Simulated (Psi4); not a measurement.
# CAM-B3LYP/def2-SVPD run of C2H5S− (SMILES CC[S-])

Aim: the energy change on altering one bond length of C2H5S− at CAM-B3LYP/def2-SVPD, from 2 runs. 

The calculation is run with Psi4 1.11.

2 further runs of the same task are left out: 2 set aside as unsound or not needed.

### Step 1. The structure to begin with

C2H5S− has 8 atoms, charge -1, and is taken as a singlet. As SMILES, `CC[S-]`. The coordinates come from a GFN2-xTB relaxation.

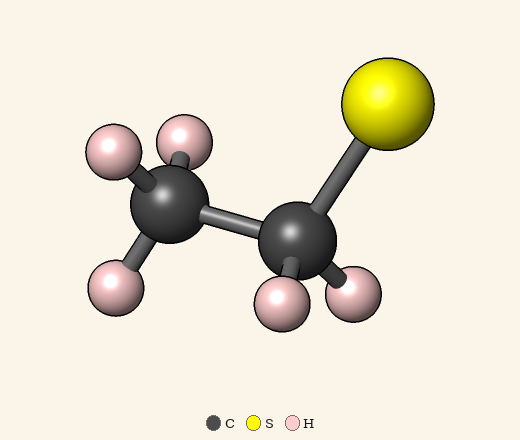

Viewed from a chosen angle; carbon dark grey, sulfur yellow, hydrogen pink.

### Step 2. The energy at CAM-B3LYP/def2-SVPD

job.inp

```
memory 1.6 GB

molecule molecule1 {
  -1 1
  C     -0.453040     0.584170    -0.309170
  C      0.298160    -0.621310     0.245270
  S      1.920630    -0.175280     0.904290
  H     -1.435210     0.299680    -0.704970
  H      0.128360     1.045190    -1.107230
  H     -0.591690     1.325270     0.477650
  H      0.429460    -1.369720    -0.551380
  H     -0.296670    -1.088010     1.045540
  symmetry c1
  no_reorient
  no_com
}

set basis def2-SVPD
set reference rks
set puream true
set e_convergence 1e-09
set d_convergence 1e-08
set scf_type pk
set dft_radial_points 99
set dft_spherical_points 590

e, wfn = energy('cam-b3lyp', return_wfn=True)
oeprop(wfn, 'MULLIKEN_CHARGES', 'WIBERG_LOWDIN_INDICES', 'LOWDIN_CHARGES')
print_variables()
```

Run with:

```bash
$ psi4 job.inp job.out -n 1
```

job.out:

```text
Psi4 1.11 release

   => Loading Basis Set <=

    Name: DEF2-SVPD
    Role: ORBITAL
    Keyword: BASIS

         ---------------------------------------------------------
                                   SCF
                              RKS Reference
                        1 Threads,   1525 MiB Core
         ---------------------------------------------------------

  ==> Geometry <==

    Molecular point group: c1
    Full point group: C1

    Geometry (in Angstrom), charge = -1, multiplicity = 1:

       Center              X                  Y                   Z               Mass
    ------------   -----------------  -----------------  -----------------  -----------------
         C           -0.453040000000     0.584170000000    -0.309170000000    12.000000000000
         C            0.298160000000    -0.621310000000     0.245270000000    12.000000000000
         S            1.920630000000    -0.175280000000     0.904290000000    31.972071174400
         H           -1.435210000000     0.299680000000    -0.704970000000     1.007825032230
         H            0.128360000000     1.045190000000    -1.107230000000     1.007825032230
         H           -0.591690000000     1.325270000000     0.477650000000     1.007825032230
         H            0.429460000000    -1.369720000000    -0.551380000000     1.007825032230
         H           -0.296670000000    -1.088010000000     1.045540000000     1.007825032230

  Running in c1 symmetry.

  Rotational constants: A =      1.03821  B =      0.10652  C =      0.10024 [cm^-1]
  Rotational constants: A =  31124.82978  B =   3193.50136  C =   3005.07953 [MHz]
  Nuclear repulsion =   98.189543654647096

  Charge       = -1
  Multiplicity = 1
  Electrons    = 34
  Nalpha       = 17
  Nbeta        = 17

  ==> Algorithm <==

  SCF Algorithm Type is PK.
  DIIS enabled.
  MOM disabled.
  Fractional occupation disabled.
  Guess Type is SAD.
  Energy threshold   = 1.00e-09
  Density threshold  = 1.00e-08
  Integral threshold = 1.00e-12

  ==> Primary Basis <==

  Basis Set: DEF2-SVPD
    Blend: DEF2-SVPD
    Number of shells: 47
    Number of basis functions: 107
    Number of Cartesian functions: 113
    Spherical Harmonics?: true
    Max angular momentum: 2

  ==> DFT Potential <==

   => LibXC <=

    Version 7.1.2

   => Composite Functional: CAM-B3LYP <=

    CAM-B3LYP Hyb-GGA Exchange-Correlation Functional

    Deriv               =              1
    GGA                 =           TRUE
    Meta                =          FALSE

    Exchange Hybrid     =           TRUE
    MP2 Hybrid          =          FALSE

   => Exchange Functionals <=

    0.3500         Becke 88 [omega = 0.3300]
    0.4600   Short-range recipe for B88 functional - erf [omega = 0.3300]

   => Exact (HF) Exchange <=

    0.4600            HF,LR [omega = 0.3300]
    0.1900               HF

   => Correlation Functionals <=

    0.1900   Vosko, Wilk & Nusair (VWN5)
    0.8100   Lee, Yang & Parr

   => LibXC Density Thresholds  <==

    XC_HYB_GGA_XC_CAM_B3LYP:  1.00E-14

   => Molecular Quadrature <=

    Radial Scheme          =       TREUTLER
    Pruning Scheme         =           NONE
    Nuclear Scheme         =       TREUTLER

    Blocking Scheme        =         OCTREE
    BS radius alpha        =              1
    Pruning alpha          =              1
    Radial Points          =             99
    Spherical Points       =            590
    Total Points           =         445720
    Total Blocks           =           3177
    Max Points             =            256
    Max Functions          =            106
    Weights Tolerance      =       1.00E-15

  ==> Integral Setup <==

  Using in-core PK algorithm.
   Calculation information:
      Number of atoms:                   8
      Number of AO shells:              47
      Number of primitives:             79
      Number of atomic orbitals:       113
      Number of basis functions:       107

      Integral cutoff                 1.00e-12
      Number of threads:                 1

  Performing in-core PK
  Using 50086593 doubles for integral storage.
  We computed 627134 shell quartets total.
  Whereas there are 636756 unique shell quartets.

  Computing range-separated integrals for PK
  We computed 627134 wK shell quartets total.
  Whereas there are 636756 wK unique shell quartets.

  ==> DiskJK: Disk-Based J/K Matrices <==

    J tasked:                  Yes
    K tasked:                  Yes
    wK tasked:                 Yes
    Omega:               3.300E-01
    Memory [MiB]:             1000
    Schwarz Cutoff:          1E-12

  Cached 10.0% of DFT collocation blocks in 0.128 [GiB].

  Minimum eigenvalue in the overlap matrix is 3.4406796721E-04.
  Reciprocal condition number of the overlap matrix is 3.5097615862E-05.
    Using symmetric orthogonalization.

  ==> Pre-Iterations <==

  SCF Guess: Superposition of Atomic Densities via on-the-fly atomic UHF (no occupation information).

   -------------------------
    Irrep   Nso     Nmo
   -------------------------
     A        107     107
   -------------------------
    Total     107     107
   -------------------------

  ==> Iterations <==

                        Total Energy        Delta E     RMS |[F,P]|

   @RKS iter SAD:  -476.63573188652509   -4.76636e+02   0.00000e+00
   @RKS iter   1:  -476.95027244014301   -3.14541e-01   6.20997e-03 DIIS/ADIIS
   @RKS iter   2:  -476.93579251254715    1.44799e-02   6.53640e-03 DIIS/ADIIS
   @RKS iter   3:  -477.22485100343187   -2.89058e-01   5.24007e-04 DIIS/ADIIS
   @RKS iter   4:  -477.22643290291501   -1.58190e-03   2.32967e-04 DIIS/ADIIS
   @RKS iter   5:  -477.22676420236979   -3.31299e-04   5.27547e-05 DIIS
   @RKS iter   6:  -477.22678268052181   -1.84782e-05   1.27762e-05 DIIS
   @RKS iter   7:  -477.22678400492913   -1.32441e-06   4.21988e-06 DIIS
   @RKS iter   8:  -477.22678414896490   -1.44036e-07   1.10205e-06 DIIS
   @RKS iter   9:  -477.22678416192593   -1.29610e-08   2.20312e-07 DIIS
   @RKS iter  10:  -477.22678416263011   -7.04176e-10   5.32104e-08 DIIS
   @RKS iter  11:  -477.22678416268565   -5.55360e-11   1.33879e-08 DIIS
   @RKS iter  12:  -477.22678416268826   -2.61480e-12   2.44212e-09 DIIS
  Energy and wave function converged.

  ==> Post-Iterations <==

   Electrons on quadrature grid:
      Ntotal   =   33.9999985108 ; deviation = -1.489e-06

    Orbital Energies [Eh]
    ---------------------

    Doubly Occupied:

       1A    -88.635975     2A    -10.088291     3A    -10.086635
       4A     -7.727472     5A     -5.698801     6A     -5.690731
       7A     -5.690572     8A     -0.671886     9A     -0.546993
      10A     -0.440255    11A     -0.345147    12A     -0.316944
      13A     -0.265175    14A     -0.245167    15A     -0.171353
      16A     -0.042354    17A     -0.040773

    Virtual:

      18A      0.192391    19A      0.217233    20A      0.232335
      21A      0.234057    22A      0.251838    23A      0.265997
      24A      0.306708    25A      0.307874    26A      0.315440
      27A      0.320492    28A      0.343565    29A      0.353856
      30A      0.385808    31A      0.395075    32A      0.400167
      33A      0.427497    34A      0.430575    35A      0.449926
      36A      0.475616    37A      0.501067    38A      0.506799
      39A      0.527501    40A      0.537224    41A      0.550660
      42A      0.556911    43A      0.557507    44A      0.562411
      45A      0.576663    46A      0.584988    47A      0.589640
      48A      0.593849    49A      0.612691    50A      0.623179
      51A      0.655696    52A      0.660641    53A      0.675990
      54A      0.676969    55A      0.693754    56A      0.704883
      57A      0.731772    58A      0.734801    59A      0.749377
      60A      0.752026    61A      0.956641    62A      1.020533
      63A      1.063994    64A      1.088440    65A      1.128007
      66A      1.144383    67A      1.158051    68A      1.166887
      69A      1.192289    70A      1.205735    71A      1.220872
      72A      1.236883    73A      1.268727    74A      1.299313
      75A      1.315323    76A      1.339770    77A      1.394061
      78A      1.406547    79A      1.493985    80A      1.529232
      81A      1.592089    82A      1.654833    83A      1.815064
      84A      1.820436    85A      1.870637    86A      1.908202
      87A      1.941834    88A      2.061420    89A      2.125899
      90A      2.177322    91A      2.201760    92A      2.223573
      93A      2.270845    94A      2.299730    95A      2.401242
      96A      2.448958    97A      2.536286    98A      2.634573
      99A      2.731486   100A      2.755693   101A      2.880506
     102A      2.883303   103A      3.078678   104A      3.245646
     105A      3.272573   106A      3.323276   107A      3.394470

    Final Occupation by Irrep:
              A
    DOCC [    17 ]
    NA   [    17 ]
    NB   [    17 ]

  @RKS Final Energy:  -477.22678416268826

   => Energetics <=

    Nuclear Repulsion Energy =             98.1895436546470961
    One-Electron Energy =                -857.6316366886289870
    Two-Electron Energy =                 311.0002555983716093
    DFT Exchange-Correlation Energy =     -28.7849467270779513
    Empirical Dispersion Energy =           0.0000000000000000
    VV10 Nonlocal Energy =                  0.0000000000000000
    Total Energy =                       -477.2267841626882614

Computation Completed

Properties will be evaluated at   0.000000,   0.000000,   0.000000 [a0]

Properties computed using the SCF density matrix

 Multipole Moments:

 ------------------------------------------------------------------------------------
     Multipole            Electronic (a.u.)      Nuclear  (a.u.)        Total (a.u.)
 ------------------------------------------------------------------------------------

 L = 1.  Multiply by 2.5417464519 to convert [e a0] to [Debye]
 Dipole X            :        -56.4115193           52.9785664           -3.4329529
 Dipole Y            :          5.5081115           -5.3194090            0.1887026
 Dipole Z            :        -26.6234847           25.0291391           -1.5943456
 Magnitude           :                                                    3.7898169

 ------------------------------------------------------------------------------------

	total time  =         37 seconds =       0.62 minutes

Properties will be evaluated at   0.000000,   0.000000,   0.000000 [a0]
OEProp: No title given, name of density matrix used for the following properties is 'SCF density'
  Mulliken Charges: (a.u.)
   Center  Symbol    Alpha    Beta     Spin     Total
       1     C     2.72853  2.72853  0.00000  0.54295
       2     C     3.10651  3.10651  0.00000 -0.21302
       3     S     8.42472  8.42472  0.00000 -0.84945
       4     H     0.54422  0.54422  0.00000 -0.08845
       5     H     0.56677  0.56677  0.00000 -0.13355
       6     H     0.56674  0.56674  0.00000 -0.13348
       7     H     0.53126  0.53126  0.00000 -0.06252
       8     H     0.53124  0.53124  0.00000 -0.06248

   Total alpha = 17.00000, Total beta = 17.00000, Total charge = -1.00000

  Lowdin Charges: (a.u.)
   Center  Symbol    Alpha    Beta     Spin     Total
       1     C     3.00221  3.00221  0.00000 -0.00442
       2     C     3.29317  3.29317  0.00000 -0.58635
       3     S     8.08917  8.08917  0.00000 -0.17835
       4     H     0.52080  0.52080  0.00000 -0.04159
       5     H     0.51800  0.51800  0.00000 -0.03600
       6     H     0.51800  0.51800  0.00000 -0.03600
       7     H     0.52933  0.52933  0.00000 -0.05866
       8     H     0.52932  0.52932  0.00000 -0.05863

  Total alpha = 17.00000, Total beta = 17.00000, Total charge = -1.00000

  Wiberg Bond Indices using Orthogonal Lowdin Orbitals:

  Irrep: 1 Size: 8 x 8

                 1                   2                   3                   4                   5

    1     0.00000000000000     1.30104549638122     0.31873110872112     0.92799047814662     0.90546897905465
    2     1.30104549638122     0.00000000000000     2.06721837847969     0.16474760815953     0.18092421571424
    3     0.31873110872112     2.06721837847969     0.00000000000000     0.03397407037822     0.06238899589896
    4     0.92799047814662     0.16474760815953     0.03397407037822     0.00000000000000     0.14908734183323
    5     0.90546897905465     0.18092421571424     0.06238899589896     0.14908734183323     0.00000000000000
    6     0.90543780858755     0.18093432132724     0.06246093475237     0.14909675470771     0.14825749177379
    7     0.17182464173896     0.92087648437254     0.21958629020611     0.01893675596012     0.01778594301067
    8     0.17179586810121     0.92086781178446     0.21958236856938     0.01894737089412     0.01301744651290

                 6                   7                   8

    1     0.90543780858755     0.17182464173896     0.17179586810121
    2     0.18093432132724     0.92087648437254     0.92086781178446
    3     0.06246093475237     0.21958629020611     0.21958236856938
    4     0.14909675470771     0.01893675596012     0.01894737089412
    5     0.14825749177379     0.01778594301067     0.01301744651290
    6     0.00000000000000     0.01302233522698     0.01776794606888
    7     0.01302233522698     0.00000000000000     0.14322854588117
    8     0.01776794606888     0.14322854588117     0.00000000000000

  Atomic Valences:

 #  #
 Irrep: 1
      1:    4.702294380731328
      2:    5.736614316218915
      3:    2.983942147005847
      4:    1.462780380079543
      5:    1.476930413798447
      6:    1.476977592444521
      7:    1.505260996396548
      8:    1.505207357812102

  Variable Map:
  ----------------------------------------------------------------------------
  "CURRENT ENERGY"              =>    -477.226784162688
  "CURRENT REFERENCE ENERGY"    =>    -477.226784162688
  "DD SOLVATION ENERGY"         =>       0.000000000000
  "DFT FUNCTIONAL TOTAL ENERGY" =>    -477.226784162688
  "DFT TOTAL ENERGY"            =>    -477.226784162688
  "DFT VV10 ENERGY"             =>       0.000000000000
  "DFT XC ENERGY"               =>     -28.784946727078
  "GRID ELECTRONS ALPHA"        =>      16.999999255394
  "GRID ELECTRONS BETA"         =>      16.999999255394
  "GRID ELECTRONS TOTAL"        =>      33.999998510788
  "NUCLEAR REPULSION ENERGY"    =>      98.189543654647
  "ONE-ELECTRON ENERGY"         =>    -857.631636688629
  "PCM POLARIZATION ENERGY"     =>       0.000000000000
  "PE ENERGY"                   =>       0.000000000000
  "SCF ITERATION ENERGY"        =>    -477.226784162688
  "SCF ITERATIONS"              =>      12.000000000000
  "SCF TOTAL ENERGY"            =>    -477.226784162688
  "TWO-ELECTRON ENERGY"         =>     311.000255598372
  "XC GRID RADIAL POINTS"       =>      99.000000000000
  "XC GRID SPHERICAL POINTS"    =>     590.000000000000
  "XC GRID TOTAL POINTS"        =>  445720.000000000000

  Array Variable Map:
  ----------------------------------------------------------------------------
  "CURRENT DIPOLE"              =>      -3.432952921235 ... -1.594345606919 1 by 3
  "SCF DIPOLE"                  =>      -3.432952921235 ... -1.594345606919 1 by 3
  "SCF TOTAL ENERGIES"          =>    -476.635731886525 ... -477.226784162688 1 by 13

    Psi4 run time: 0:00:37.35
```

Run time: 39 s. Hardware: 1 thread of Intel Xeon Platinum 8259CL at 2.50GHz (Skylake/Cascade Lake), shared host; peak memory 0.74 GiB.

(Part 1 of 2 ends here.)
